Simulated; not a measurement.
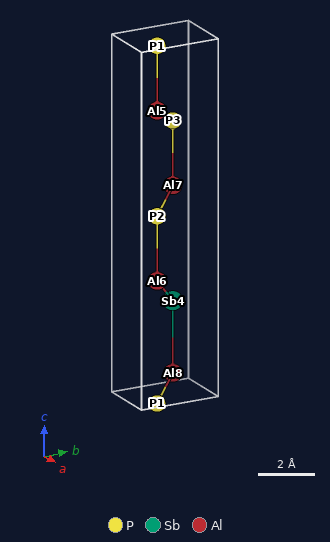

**Figure 1.** The structure (ball-and-stick view of the cell of the calculation, seen slightly off an axis; atoms are numbered from 1 in the order of the input). An atom can appear more than once, as a periodic image.

**Run report: Al$_{4}$SbP$_{3}$, single-point calculation**

- system: Al$_{4}$SbP$_{3}$ (P3m1, 8 atoms in the cell)
- method: DFT, r2SCAN, plane waves, PAW

The structure was built on a prototype by a generator; it need not be a known phase. The run did not end well. The geometry comes from this level: r2SCAN. Figures and captions count atoms from 1; the log counts them from 0 in places.

**Input**
```yaml
crystal:
  lattice:
    - [3.9826053947, 0.0, 0.0]
    - [-1.9913026973, 3.449037445, 0.0]
    - [0.0, 0.0, 13.1431868747]
  atoms:
    - { symbol: P, position: [0.6666666667, 0.3333333333, -0.0111633681] }
    - { symbol: P, position: [0.6666666667, 0.3333333333, 0.5122010418] }
    - { symbol: P, position: [0.3333333333, 0.6666666667, 0.7502310487] }
    - { symbol: Sb, position: [0.3333333333, 0.6666666667, 0.2465702571] }
    - { symbol: Al, position: [0.6666666667, 0.3333333333, 0.8072580408] }
    - { symbol: Al, position: [0.6666666667, 0.3333333333, 0.3315292897] }
    - { symbol: Al, position: [0.3333333333, 0.6666666667, 0.5686949395] }
    - { symbol: Al, position: [0.3333333333, 0.6666666667, 0.0446787505] }
kpoints:
  mp_grid: { grid: [6, 6, 2] }
hamiltonian:
  xc: r2scan
scf:
  occupations: { method: fixed }
dielectric: {}
```

Run as:
```bash
dft run input.yaml --threads 4 --pin off --max-ram 6451MiB --backend cpu --events-out ev --progress --plain --runs-dir out
```

**Output**
```
Engine: dft, x86_64-unknown-linux-gnu
Pseudopotentials: kind: paw
Pseudopotential: P, paw, valence charge 5, recommended cutoff 500 eV (meta_gga), P.paw
Pseudopotential: Sb, paw, valence charge 15, recommended cutoff 500 eV (meta_gga), Sb.paw
Pseudopotential: Al, paw, valence charge 3, recommended cutoff 500 eV (meta_gga), Al.paw
Functional definition: r2SCAN
  parameter k0 = 0.174
  parameter k1 = 0.065
  parameter a1 = 4.9479
  exchange = r2scan_x(k0 = k0, k1 = k1, a1 = a1)
  correlation = r2scan_c
Crystal: 8 atoms, lattice volume = 180.537 Å³
Basis set: ecut = 500 eV, 4613 PW (Γ), exchange–correlation on 120×120×384 points (64 copies of the dense FFT grid, shifted against one another)
Bands: 29, of which v1, the nominal top of the filled ones, is band 21 counted from 1 (20 counted from 0)
Symmetry: 6 space group operations
k-points: 26 of 72 (irreducible under 2 space group operations, time reversal used)
Non-local potential: P, projectors of the file, l = 0: 2, l = 1: 2, l = 2: 2
Non-local potential: Sb, projectors of the file, l = 0: 2, l = 1: 2, l = 2: 2, l = 3: 2
Non-local potential: Al, projectors of the file, l = 0: 2, l = 1: 2, l = 2: 1
PAW form: soft (Blöchl's): semilocal exchange-correlation on the pseudo side does not see the compensation charge
PAW frozen core: P, regenerated for the run's functional (the file was generated under x = pbe(κ = 0.804, μ = 0.2195149727645171), c = pbe(β = 0.06672455060314922))
PAW frozen core: Sb, regenerated for the run's functional (the file was generated under x = pbe(κ = 0.804, μ = 0.2195149727645171), c = pbe(β = 0.06672455060314922))
PAW frozen core: Al, regenerated for the run's functional (the file was generated under x = pbe(κ = 0.804, μ = 0.2195149727645171), c = pbe(β = 0.06672455060314922))
PAW one-centre angular grid: P, 302 points (default); XC on 160 Gauss nodes
PAW one-centre angular grid: Sb, 590 points (default); XC on 160 Gauss nodes
PAW one-centre angular grid: Al, 302 points (default); XC on 160 Gauss nodes
Initial density: superposition of atomic densities (neutral atoms: chi_scale 0, normalization atom), corrected by the library's trained network
Initial wavefunctions: pseudopotential atomic-orbital guess
Functional: x = r2scan, c = r2scan; τ floored in thin density (d = 2e-4 eV/Å³)
SCF iter   1: F=—  HF=-10942.578624 eV  |F-HF|=—  |Δ(HF+E_count)|=         —  Δρ=3.65e-3  dr2=1.04e-1  dr2_τ=4.20e-2  ethr=1.77e-3  ⟨swp⟩=6.4  Hψ=3452  notcnv=0  defer=150
preconditioner: auto → Resta (q_TF=auto, 2.140 Å⁻¹)  ε∞=4.2  [insulator: Δε(μ)=0.968 eV  Ē_g=8.687 eV  n_scr=38 (ndim 8)  ℏωp=15.6 eV  f_vac=0.000  ε∞_Penn≈4.2]
SCF iter   2: F=—  HF=-10942.669832 eV  |F-HF|=—  |Δ(HF+E_count)|=   9.12e-2  Δρ=2.45e-3  dr2=2.30e-2  dr2_τ=1.60e-4  ethr=2.47e-4  ⟨swp⟩=3.1  Hψ=1358  notcnv=0  defer=151
SCF iter   3: F=—  HF=-10942.665933 eV  |F-HF|=—  |Δ(HF+E_count)|=   3.90e-3  Δρ=6.66e-4  dr2=1.09e-3  dr2_τ=4.00e-5  ethr=5.47e-5  ⟨swp⟩=3.0  Hψ=1107  notcnv=0  defer=156
SCF iter   4: F=—  HF=-10942.665958 eV  |F-HF|=—  |Δ(HF+E_count)|=   2.52e-5  Δρ=1.89e-4  dr2=7.51e-5  dr2_τ=2.03e-6  ethr=2.60e-6  ⟨swp⟩=2.8  Hψ=1159  notcnv=0  defer=156
SCF iter   5: F=—  HF=-10942.665988 eV  |F-HF|=—  |Δ(HF+E_count)|=   2.98e-5  Δρ=4.44e-5  dr2=1.46e-5  dr2_τ=1.13e-7  ethr=1.79e-7  ⟨swp⟩=2.2  Hψ=1043  notcnv=0  defer=156
SCF iter   6: F=—  HF=-10942.665984 eV  |F-HF|=—  |Δ(HF+E_count)|=   3.48e-6  Δρ=1.45e-5  dr2=7.93e-7  dr2_τ=1.24e-8  ethr=3.48e-8  ⟨swp⟩=3.0  Hψ=1255  notcnv=0  defer=156
SCF iter   7: F=—  HF=-10942.666054 eV  |F-HF|=—  |Δ(HF+E_count)|=   6.94e-5  Δρ=3.69e-6  dr2=3.74e-8  dr2_τ=1.34e-9  ethr=1.89e-9  ⟨swp⟩=2.2  Hψ=1169  notcnv=0  defer=156
SCF iter   8: F=—  HF=-10942.666054 eV  |F-HF|=—  |Δ(HF+E_count)|=   1.03e-8  Δρ=9.44e-7  dr2=2.66e-9  dr2_τ=8.59e-11  ethr=8.90e-11  ⟨swp⟩=2.0  Hψ=1203  notcnv=0  defer=156
SCF iter   9: F=—  HF=-10942.666054 eV  |F-HF|=—  |Δ(HF+E_count)|=  6.58e-10  Δρ=2.76e-7  dr2=2.26e-10  dr2_τ=5.14e-12  ethr=6.33e-12  ⟨swp⟩=2.0  Hψ=1228  notcnv=0  defer=156
SCF iter  10: F=-10942.666054 eV  HF=-10942.666054 eV  |F-HF|=5.46e-12  |Δ(HF+E_count)|=  4.73e-11  Δρ=7.28e-8  dr2=1.51e-11  dr2_τ=3.94e-13  ethr=1.00e-12  ⟨swp⟩=13.8  Hψ=4408  notcnv=0
SCF 1 converged in 10 iterations: F = -10942.666054 eV  dr2 = 1.51e-11
  greatest PAW one-centre occupation: 0.993 electrons in one spin orbital (limit 2), on the Sb atom at site 3 (counted from 0), in its partial waves of l = 2
NSCF: frozen V_eff on 3 k-points
DFPT response loops at Γ: preconditioner auto → Resta (q_TF=auto, 2.140 Å⁻¹)  ε∞=9.8 (no band partly filled); β = 1.00, the filter's whole step (`scf.mixing.beta` (0.50) is not read by the response loops at its default; to damp them type it under 1.00, their step now; it binds the ground state too); Broyden in place of MSR1
── the response to a field inside a basis, on 10×10×4 k-points: an SCF that follows is theirs, and a resumed run solves both again ──
Bands: 22, of which v1, the nominal top of the filled ones, is band 21 counted from 1 (20 counted from 0)
k-points: 110 of 400 (irreducible under 2 space group operations, time reversal used)
Initial density: handed on by an earlier stage of this run
Initial wavefunctions: pseudopotential atomic-orbital guess (no wavefunctions were taken with the density)
Eigensolver: Dense (110 Hₖ)
SCF iter   1: F=—  HF=-10942.582544 eV  |F-HF|=—  |Δ(HF+E_count)|=         —  Δρ=2.87e-4  dr2=1.38e-4  dr2_τ=6.50e-6  ethr=1.00e-1
preconditioner: auto → Resta (q_TF=auto, 2.140 Å⁻¹)  ε∞=5.5  [insulator: Δε(μ)=0.710 eV  Ē_g=7.349 eV  n_scr=38 (ndim 8)  ℏωp=15.6 eV  f_vac=0.000  ε∞_Penn≈5.5]
SCF iter   2: F=—  HF=-10942.582589 eV  |F-HF|=—  |Δ(HF+E_count)|=   4.48e-5  Δρ=1.71e-4  dr2=4.88e-5  dr2_τ=1.49e-6  ethr=3.29e-7
SCF iter   3: F=—  HF=-10942.582610 eV  |F-HF|=—  |Δ(HF+E_count)|=   2.18e-5  Δρ=2.17e-5  dr2=1.42e-6  dr2_τ=2.79e-8  ethr=1.16e-7
SCF iter   4: F=—  HF=-10942.582611 eV  |F-HF|=—  |Δ(HF+E_count)|=   3.26e-7  Δρ=6.68e-6  dr2=1.69e-7  dr2_τ=3.76e-9  ethr=3.38e-9
SCF iter   5: F=-10942.582611 eV  HF=-10942.582611 eV  |F-HF|=7.64e-11  |Δ(HF+E_count)|=   3.25e-8  Δρ=1.59e-6  dr2=6.74e-9  dr2_τ=1.89e-10  ethr=4.02e-10
SCF 1 converged in 5 iterations: F = -10942.582611 eV  dr2 = 6.74e-9
DFPT response loops at Γ: preconditioner auto → Resta (q_TF=auto, 2.140 Å⁻¹)  ε∞=9.2 (no band partly filled); β = 1.00, the filter's whole step (`scf.mixing.beta` (0.50) is not read by the response loops at its default; to damp them type it under 1.00, their step now; it binds the ground state too); Broyden in place of MSR1
```

**Outcome**

- outcome: stopped at the time limit
- space group (tolerance 0.01 Å): P3m1 (156)
- hardware: 4 threads of Intel Xeon @ 2.50GHz (Skylake/Cascade Lake), 189 GiB of memory available, shared host
- wall time: 4.6 min (CPU time 17 min)
- peak memory: 2.5 GiB

**What went wrong**

The run was cut off by its time limit, so the output is incomplete.
